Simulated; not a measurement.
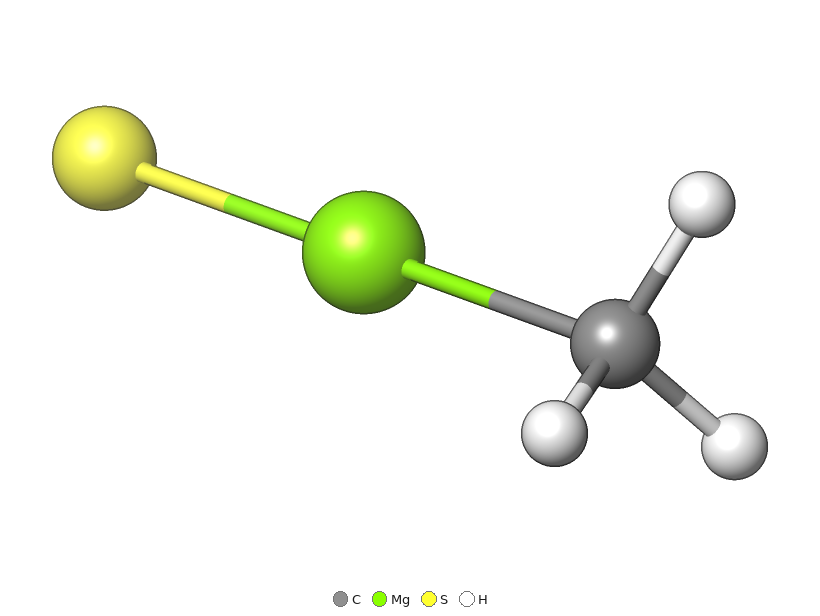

Charge −1, singlet. The geometry was computed by an optimisation with PBE0-D4/def2-TZVPD. No frequency run is at hand to confirm it as a minimum. Method: RKS PBE0-D4/def2-TZVPPD.

Computed properties:

The species is CH₃MgS⁻.
- HOMO energy (Kohn–Sham orbital): −0.67 eV

Run time: the PBE0-D4/def2-TZVPPD run behind this (6 atoms in its input) took 2.1 s on 2 threads of Arm Neoverse V2. The host was shared with other jobs. The program was a development build.
